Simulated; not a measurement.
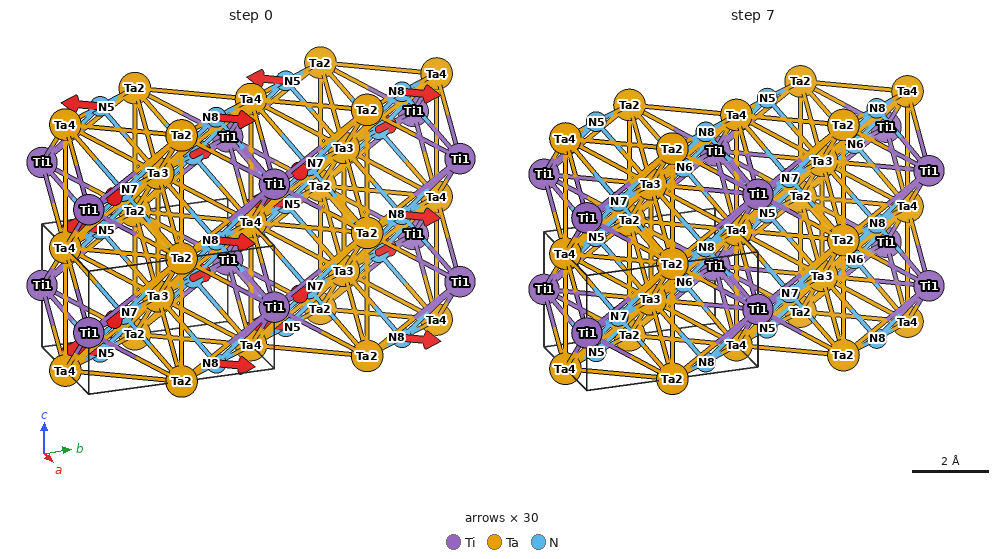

The structure of solid Ta$_{3}$TiN$_{4}$ (a generated structure, set up in Cmmm) (coarse preliminary run) before (left) and after (right) a relaxation, at one scale. The red arrows give the displacements (the part carried along by the change of the cell is left out), 30 times their true length.

Style: ball-and-stick. Shown: the cell of the calculation, repeated 1 × 2 × 2 with one cell outlined, slightly off an axis.

These are results of DFT PBE, scalar-relativistic, plane waves, PAW, not measurements. Set-up: plane-wave cutoff 420 eV; k-point mesh 4 × 4 × 6; occupations gaussian; smearing width 0.1 eV; collinear spin; cell and atoms relaxed; force threshold 0.04 eV/Å; at most 70 steps.

Q: Describe what moved and what it gained.

A: The largest moves relative to the cell, 0.038 Å, are those of N5 and N8. N5 goes along [−1 −1 0]. Ta and Ti stay in place. The volume changes by −20.5 %, with a = b 5.790 → 5.338 Å (−7.8 %), c 3.343 → 3.128 Å (−6.4 %), γ 109.5° → 109.6°. Near-neighbour distances that change, for instance: Ti1–Ta3 3.343 → 3.078 Å, Ta2–Ta4 3.343 → 3.078 Å, Ta2–Ta3 3.343 → 3.094 Å, Ti1–Ta2 3.343 → 3.094 Å. Bond angles that change, for instance: Ti1–N8–Ti1 90.0° → 92.4°, Ta2–N8–Ta4 180.0° → 178.0°. The space group stays Cmmm (No. 65). After 5 accepted moves (7 points after the start) the energy has fallen by 451 meV per atom. The largest force component goes from 0.26 to 0.0014 eV/Å. Pressure: −43.31 GPa at the start and 0.00 GPa at the end. The SCF was repeated twice at an unchanged geometry on a basis and grid sized afresh for the cell, which shifted the energy by 2.6 meV per atom at most. The program noted that the starting moments weren't kept.

Cost: the PBE cell relaxation behind this (8 atoms in its input) took 5.6 min of wall time on one thread of Intel Xeon at 2.5 GHz (Skylake/Cascade Lake), with a peak memory of 0.57 GiB. Command: `dft run input.yaml --threads 1 --pin off --max-ram 2560MiB --backend cpu --events-out ev --progress --plain --runs-dir out`. The host was shared with other jobs. The program was a development build.
